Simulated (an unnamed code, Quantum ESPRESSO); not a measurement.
# 2H-VSSe, 1 layer: simulated STM images, part 4 of 5

Wanted: constant-height and constant-current maps of 2H-VSSe, 1 layer.

Quantum ESPRESSO 7.5; plane-wave DFT, LDA, GBRV ultrasoft pseudopotentials; geometry and cross-check by the unnamed code with PAW datasets.

So far. Step 2 (Geometry from the unnamed code): The relaxation lowers the energy by 85 meV an atom. Step 4 (Electrostatic potential): The vacuum slopes by 20 meV/Å, alike on both sides: the field of the images of an uncorrected polar slab, so these levels are no clean work functions.

### Step 10. Cross-check with the unnamed code

A second code with its own PAW datasets, on the same atoms.

Level of this step: plane-wave DFT, PBE, unnamed-code PAW (unnamed code).

Input file input.yaml:

```yaml
crystal:
  lattice:
    - [3.25, 0.0, 0.0]
    - [-1.625, 2.8145825623, 0.0]
    - [0.0, 0.0, 19.3660927899]
  atoms:
    - { symbol: Se, position: [0.3333333333, 0.6666666667, 0.4202164887] }
    - { symbol: V, position: [0.0, 0.0, 0.506083781], spin: 1.0 }
    - { symbol: S, position: [0.3333333333, 0.6666666667, 0.5795029398] }
magnetization:
  spin_polarized: true
kpoints:
  mp_grid: { grid: [24, 24, 1] }
hamiltonian:
  xc: pbe
scf:
  occupations: { method: fermi_dirac, width: 0.05 }
  convergence: { dr2_threshold: 1.0e-08 }
output:
  band_densities:
    - { e_range: [-1.0, 0.0] }
    - { e_range: [0.0, 1.0] }
    - { e_range: [-0.3, 0.0] }
    - { e_range: [0.0, 2.2] }
  write_potential: true
  write_density: true
  volumetric_format: npy
```

On the command line:

```sh
dft run input.yaml --threads 4 --pin off --max-ram 8192MiB --backend cpu --events-out ev --progress --plain --runs-dir out
```

Numbers of over 12 decimals in the logs are rounded to 6 here.

The program printed:

```text
[...]
Crystal: 3 atoms, lattice volume = 177.149 Å³
Basis set: ecut = 420 eV, 3533 PW (Γ)
Bands: 22, of which v1, the nominal top of the filled ones, is band 18 counted from 1 (17 counted from 0)
Symmetry: 6 space group operations
[...]
k-points: 61 of 576 (time reversal used)
[...]
Starting moments: Σ|m| = 1 μB on 1 of 3 sites
[...]
SCF iter   1: F=—  HF=-9286.848109 eV  |F-HF|=—  |Δ(HF+E_count)|=         —  Δρ=2.55e-2 (↑2.55e-2 ↓1.21e-2)  dr2=2.49e0  dr2_m=1.90e-1  M=0.475 μB ∫|m|=0.562 μB  β_m=0.30  ethr=3.10e-3  ⟨swp⟩=9.3  Hψ=15327  notcnv=0
[...]
SCF iter  12: F=-9285.950421 eV  HF=-9285.950421 eV  |F-HF|=2.93e-10  |Δ(HF+E_count)|=   1.01e-9  Δρ=1.86e-7 (↑1.86e-7 ↓1.63e-7)  dr2=3.78e-10  dr2_m=2.95e-11  M=0.936 μB ∫|m|=1.172 μB  ethr=5.53e-12  ⟨swp⟩=2.2  Hψ=9926  notcnv=0
SCF 1 converged in 12 iterations: F = -9285.950421 eV  dr2 = 3.78e-10
[...]
NSCF: frozen V_eff on 57 k-points
SCF converged after 12 iterations
Magnetization: 0.9357 μB (17.9679 up, 17.0321 down)
Absolute magnetization: 1.1677 μB (∫|ρ↑−ρ↓|, with the PAW one-centre terms)
[...]
Per-site moments (μB) at R_I (Å): [(-0.056373, 1.034225), (0.784023, 0.971126), (-0.0060462, 0.971126)]
Free energy (F): -9285.950421 eV
[...]
Internal energy: -9285.943095 eV  (E = F + TS)
E sigma→0 (E₀):  -9285.946758 eV
Entropy (-TS):   -0.007325 eV (-2.442 meV/atom)
Fermi energy:    -0.734582 eV
[...]
--- Band table (eV; the first three rows and the last of 122) ---
  k-point 0 ↑: bands = [... 14 lower, -2.4551, -1.6267, -1.6267, -0.6941, 1.7277, 1.7277, 2.0058, 2.0058]
  k-point 1 ↑: bands = [... 14 lower, -2.4638, -1.6535, -1.6367, -0.7031, 1.6691, 1.7345, 1.8800, 1.9814]
  k-point 2 ↑: bands = [... 14 lower, -2.5138, -1.7268, -1.6697, -0.7349, 1.5127, 1.5883, 1.7132, 1.9513]
  k-point 60 ↓: bands = [... 14 lower, -3.9826, -3.8233, -2.1327, -0.0639, 1.0006, 1.7620, 1.9743, 2.8834]
--- Band densities, each state counted as filled ---
  window                                       electrons  max residual (eV)  cut levels
  e_range: [-1, 0]                   1.152778 + 0.519097             6.6e-6           0
  e_range: [0, 1]                    0.270833 + 1.000000             4.8e-4           0
  e_range: [-0.3, 0]                 0.190972 + 0.000000             3.2e-6           0
  e_range: [0, 2.2]                  2.345486 + 2.414931             4.8e-4           0
```

Elapsed: 21 s, on 4 threads of Arm Neoverse V2, shared host; peak memory 0.84 GiB.

This step gave:

* free energy: -9285.9504 eV
* energy at zero smearing: -9285.9468 eV
* smearing term TS: 0.007325 eV
* Fermi energy: -0.7346 eV
* magnetization: 0.9357 μB
* absolute magnetization: 1.168 μB
* site moments: -0.05637, 0.7840, -0.006046 μB
* corrugation, -1 to 0 eV, current set at 2.5 Å: 0.6799 Å
* corrugation, -1 to 0 eV, current set at 3.5 Å: 0.2239 Å
* decay constant κ of the states from -1 to 0 eV (the density falls as exp(−2κz)): 1.301 Å⁻¹
* apparent barrier height (κ/0.512)², -1 to 0 eV: 6.451 eV
* corrugation, 0 to 1 eV, current set at 2.5 Å: 0.5651 Å
* corrugation, 0 to 1 eV, current set at 3.5 Å: 0.1778 Å
* decay constant κ of the states from 0 to 1 eV (the density falls as exp(−2κz)): 1.169 Å⁻¹

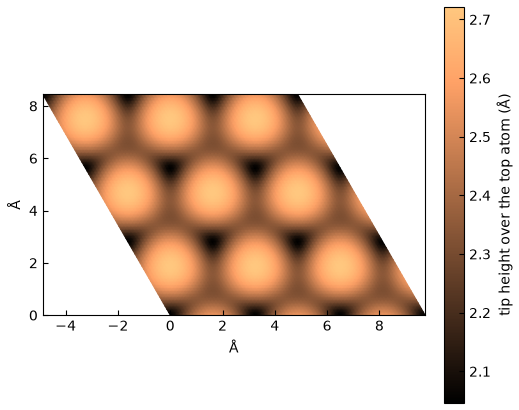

Tip height over the top atom over a1 and a2. Window -1 to 0 eV about the Fermi level; constant current, set by the mean density at 2.5 Å. The cell is repeated, with its origin at the lower left corner.

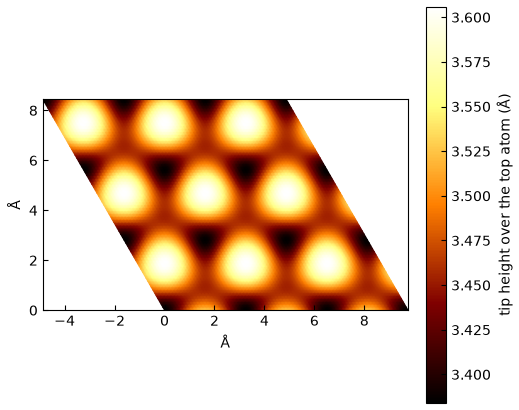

Tip height over the top atom over a1 and a2. Window -1 to 0 eV about the Fermi level; constant current, set by the mean density at 3.5 Å. The cell is repeated, with its origin at the lower left corner.

Site moment by atom:

| atom | site moment (μB) |
| --- | --- |
| Se1 | -0.056 |
| V2 | 0.784 |
| S3 | -0.006 |

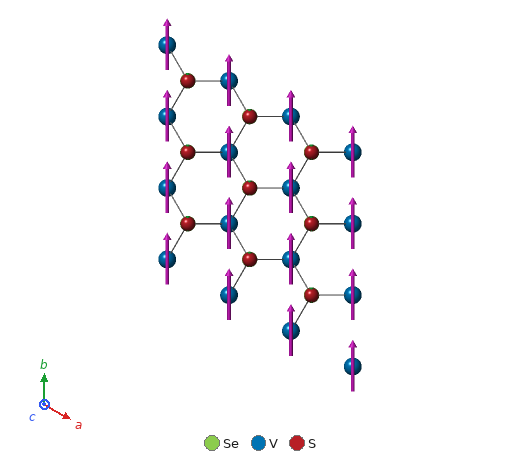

Site moment as arrows, the longest 0.784 μB. Up and down stand for the sign. Arrows give size and sign along the axis of quantisation, drawn up and down the page. Each arrow also spans its atom, so small moments look longer than they are. The two directions have two colours. Bonds to atoms that aren't drawn are left out. 3×3×1 cells are drawn. Some periodic images of atoms are drawn too.

### Step 11. Self-consistent run, with K_POINTS = [4, 4, 1]

A sensitivity test on the input.

Level of this step: plane-wave DFT, LDA, GBRV ultrasoft pseudopotentials (Quantum ESPRESSO 7.5).

Input file scf.w0.in:

```
&control
  prefix = 'scf.w0'
  outdir = './out'
  pseudo_dir = './pseudo'
  calculation = 'scf'
  tprnfor = .true.
/
&system
  ibrav = 0
  nat = 3
  ntyp = 3
  ecutwfc = 40
  ecutrho = 200
  occupations = 'smearing'
  smearing = 'gaussian'
  degauss = 0.01
  nspin = 2
  starting_magnetization(2) = 0.17
/
&electrons
  conv_thr = 1e-07
  mixing_beta = 0.4
  electron_maxstep = 120
  mixing_mode = 'local-TF'
/
ATOMIC_SPECIES
  Se  78.9710  se_lda_v1.uspp.F.UPF
  V   50.9415  v_lda_v1.4.uspp.F.UPF
  S   32.0600  s_lda_v1.4.uspp.F.UPF
CELL_PARAMETERS angstrom
  3.25000000000033 0.00000000000000 0.00000000000000
  -1.62500000000017 2.81458256229971 0.00000000000000
  0.00000000000000 0.00000000000000 19.36609278990000
ATOMIC_POSITIONS crystal
  Se  0.333333333333 0.666666666667 0.420216488717
  V   0.000000000000 -0.000000000000 0.506083780956
  S   0.333333333333 0.666666666667 0.579502939827
K_POINTS automatic
  4 4 1 0 0 0
```

On the command line:

```sh
OMP_NUM_THREADS=1 mpirun -n 4 pw.x -nk 1 -in scf.w0.in > scf.w0.out
```

The program printed:

```text
[banner, memory and clock lines left out]
Program PWSCF v.7.5 starts
[citation notice left out]

[...]
Message from routine setup:
[...]
bravais-lattice index     =            0
     lattice parameter (alat)  =       6.1416  a.u.
     unit-cell volume          =    1195.4625 (a.u.)^3
     number of atoms/cell      =            3
     number of atomic types    =            3
     number of electrons       =        25.00
     number of Kohn-Sham states=           17
     kinetic-energy cutoff     =      40.0000  Ry
     charge density cutoff     =     200.0000  Ry
     scf convergence threshold =      1.0E-07
     mixing beta               =       0.4000
     number of iterations used =            8  local-TF  mixing
     Exchange-correlation=  SLA  PZ   NOGX NOGC
                           (   1   1   0   0   0   0   0)

[...]
PseudoPot. # 1 for Se read from file:
     ./pseudo/se_lda_v1.uspp.F.UPF
     Pseudo is Ultrasoft + core correction, Zval =  6.0
     Generated by new atomic code, or converted to UPF format
     Using radial grid of  877 points,  6 beta functions with:
                l(1) =   0
                l(2) =   0
                l(3) =   1
                l(4) =   1
                l(5) =   2
                l(6) =   2
     Q(r) pseudized with  8 coefficients,  rinner =    1.300   1.300   1.300
                                                       1.300   1.300

     PseudoPot. # 2 for V  read from file:
     ./pseudo/v_lda_v1.4.uspp.F.UPF
     Pseudo is Ultrasoft + core correction, Zval = 13.0
     Generated by new atomic code, or converted to UPF format
     Using radial grid of  853 points,  6 beta functions with:
                l(1) =   0
                l(2) =   0
                l(3) =   1
                l(4) =   1
                l(5) =   2
                l(6) =   2
     Q(r) pseudized with  8 coefficients,  rinner =    1.100   1.100   1.100
                                                       1.100   1.100

     PseudoPot. # 3 for S  read from file:
     ./pseudo/s_lda_v1.4.uspp.F.UPF
     Pseudo is Ultrasoft + core correction, Zval =  6.0
     Generated by new atomic code, or converted to UPF format
     Using radial grid of  907 points,  6 beta functions with:
                l(1) =   0
                l(2) =   0
                l(3) =   1
                l(4) =   1
                l(5) =   2
                l(6) =   2
     Q(r) pseudized with  8 coefficients,  rinner =    1.300   1.300   1.300
                                                       1.300   1.300

     atomic species   valence    mass     pseudopotential
     Se                6.00    78.97100     Se( 1.00)
     V                13.00    50.94150     V ( 1.00)
     S                 6.00    32.06000     S ( 1.00)

     Starting magnetic structure
     atomic species   magnetization
     Se              0.000
     V               0.170
     S               0.000

      6 Sym. Ops. (no inversion) found

[...]
number of k points=     4  Gaussian smearing, width (Ry)=  0.0100
[...]
Dense  grid:    57003 G-vectors     FFT dimensions: (  27,  27, 180)

     Smooth grid:    41031 G-vectors     FFT dimensions: (  25,  25, 150)

     Generating pointlists ...
     new r_m :   0.3182 (alat units)  1.9544 (a.u.) for type    1
     new r_m :   0.2988 (alat units)  1.8352 (a.u.) for type    2
     new r_m :   0.2988 (alat units)  1.8352 (a.u.) for type    3

     Initial potential from superposition of free atoms

     starting charge      24.9989, renormalised to      25.0000

     negative rho (up, down):  8.597E-04 6.204E-04
     Starting wfcs are   18 randomized atomic wfcs

     Self-consistent Calculation

     iteration #  1     ecut=    40.00 Ry     beta= 0.40
     Davidson diagonalization with overlap
     ethr =  1.00E-02,  avg # of iterations =  2.0

     Threshold (ethr) on eigenvalues was too large:
     Diagonalizing with lowered threshold

     Davidson diagonalization with overlap
     ethr =  5.43E-04,  avg # of iterations =  2.5

     negative rho (up, down):  5.956E-04 9.136E-04

     total energy              =    -212.53629219 Ry
     estimated scf accuracy    <       0.15582477 Ry

     total magnetization       =     0.94 Bohr mag/cell
     absolute magnetization    =     1.47 Bohr mag/cell

     iteration #  2     ecut=    40.00 Ry     beta= 0.40
[...]
negative rho (up, down):  2.446E-04 1.511E-03

[...]
total energy              =    -212.51878033 Ry
     estimated scf accuracy    <       0.09713486 Ry

     total magnetization       =     0.90 Bohr mag/cell
     absolute magnetization    =     1.35 Bohr mag/cell

     iteration #  3     ecut=    40.00 Ry     beta= 0.40
[...]
negative rho (up, down):  3.570E-04 1.378E-03

[...]
total energy              =    -212.53024510 Ry
     estimated scf accuracy    <       0.00840695 Ry

     total magnetization       =     0.87 Bohr mag/cell
     absolute magnetization    =     1.10 Bohr mag/cell

     iteration #  4     ecut=    40.00 Ry     beta= 0.40
[...]
negative rho (up, down):  4.821E-04 1.279E-03

[...]
total energy              =    -212.52911347 Ry
     estimated scf accuracy    <       0.00489119 Ry

     total magnetization       =     0.87 Bohr mag/cell
     absolute magnetization    =     1.07 Bohr mag/cell

     iteration #  5     ecut=    40.00 Ry     beta= 0.40
[...]
negative rho (up, down):  4.825E-04 1.254E-03

[...]
total energy              =    -212.52995512 Ry
     estimated scf accuracy    <       0.00184512 Ry

     total magnetization       =     0.85 Bohr mag/cell
     absolute magnetization    =     0.99 Bohr mag/cell

     iteration #  6     ecut=    40.00 Ry     beta= 0.40
[...]
negative rho (up, down):  4.760E-04 1.255E-03

[...]
total energy              =    -212.52957930 Ry
     estimated scf accuracy    <       0.00140276 Ry

     total magnetization       =     0.86 Bohr mag/cell
     absolute magnetization    =     1.01 Bohr mag/cell

[...]
iteration # 13     ecut=    40.00 Ry     beta= 0.40
[...]
negative rho (up, down):  6.051E-04 1.451E-03

[...]
total energy              =    -212.52961268 Ry
     estimated scf accuracy    <       0.00000075 Ry

     total magnetization       =     0.85 Bohr mag/cell
     absolute magnetization    =     1.00 Bohr mag/cell

     iteration # 14     ecut=    40.00 Ry     beta= 0.40
[...]
negative rho (up, down):  6.048E-04 1.451E-03

[...]
total energy              =    -212.52961292 Ry
     estimated scf accuracy    <       0.00000022 Ry

     total magnetization       =     0.85 Bohr mag/cell
     absolute magnetization    =     1.00 Bohr mag/cell

     iteration # 15     ecut=    40.00 Ry     beta= 0.40
[...]
negative rho (up, down):  6.021E-04 1.450E-03

[...]
total energy              =    -212.52961304 Ry
     estimated scf accuracy    <       0.00000012 Ry

     total magnetization       =     0.85 Bohr mag/cell
     absolute magnetization    =     1.00 Bohr mag/cell

     iteration # 16     ecut=    40.00 Ry     beta= 0.40
[...]
negative rho (up, down):  5.995E-04 1.448E-03

     Magnetic moment per site  (integrated on atomic sphere of radius R)
     atom   1 (R=0.318)  charge=  3.7575  magn= -0.0394
     atom   2 (R=0.299)  charge= 10.6990  magn=  0.6849
     atom   3 (R=0.299)  charge=  3.9502  magn=  0.0089

[...]
End of self-consistent calculation

 ------ SPIN UP ------------

          k = 0.0000 0.0000 0.0000 (  5161 PWs)   bands (ev):

   -65.3861 -39.5358 -39.5358 -39.5214 -15.5255 -14.2815  -6.5473  -3.4328
    -3.4328  -3.0064  -2.1619  -2.1619  -1.1526   1.1792   1.1792   1.4712
     1.4712

          k = 0.0000 0.2887 0.0000 (  5103 PWs)   bands (ev):

   -65.3802 -39.5947 -39.5496 -39.5101 -14.7615 -13.7614  -5.8287  -5.0273
    -4.1536  -3.3932  -2.5732  -2.5086  -1.7006   0.0914   0.4722   0.8143
     1.6966

[...]
the Fermi energy is    -1.4466 ev

!    total energy              =    -212.52961305 Ry
     estimated scf accuracy    <       0.00000003 Ry
     smearing contrib. (-TS)   =      -0.00069915 Ry
     internal energy E=F+TS    =    -212.52891390 Ry

     The total energy is F=E-TS. E is the sum of the following terms:
     one-electron contribution =    -980.66758656 Ry
     hartree contribution      =     490.65581826 Ry
     xc contribution           =     -57.08815082 Ry
     ewald contribution        =     334.57100522 Ry

     total magnetization       =     0.85 Bohr mag/cell
     absolute magnetization    =     1.00 Bohr mag/cell

     convergence has been achieved in  16 iterations

     negative rho (up, down):  5.995E-04 1.448E-03

     Forces acting on atoms (cartesian axes, Ry/au):

     atom    1 type  1   force =     0.00000000    0.00000000    0.02619910
     atom    2 type  2   force =     0.00000000    0.00000000    0.00277870
     atom    3 type  3   force =     0.00000000    0.00000000   -0.02897780

     Total force =     0.039164     Total SCF correction =     0.000432

[...]
```

The changed values were drawn from a wide range, not chosen for quality; the comparison shows what they did here together.

Beside the run it was changed from:

| quantity | this run | unchanged run | difference |
| --- | --- | --- | --- |
| free energy (eV) | -2891.613 | -2891.613 | 7.4e-4 |
| SCF iterations | 16 | 16 |  |

The free energy moves by +0.25 meV an atom.

[end of part 4 of 5]

[Logs are printed without paths, hosts, clocks, repeated set-up lines and the standing remarks that a program may print on its own settings, such as how far it seeks lower states.]

[Hosts, paths, dates, database ids (printed as entryN), source tags and the programs' standing remarks are cut or masked in the printed files.]

[Maps of the electrostatic potential energy from the unnamed code leave out the sawtooth potential of an applied field or a dipole correction, so their vacuum need not be flat; planar profiles and work functions include it.]
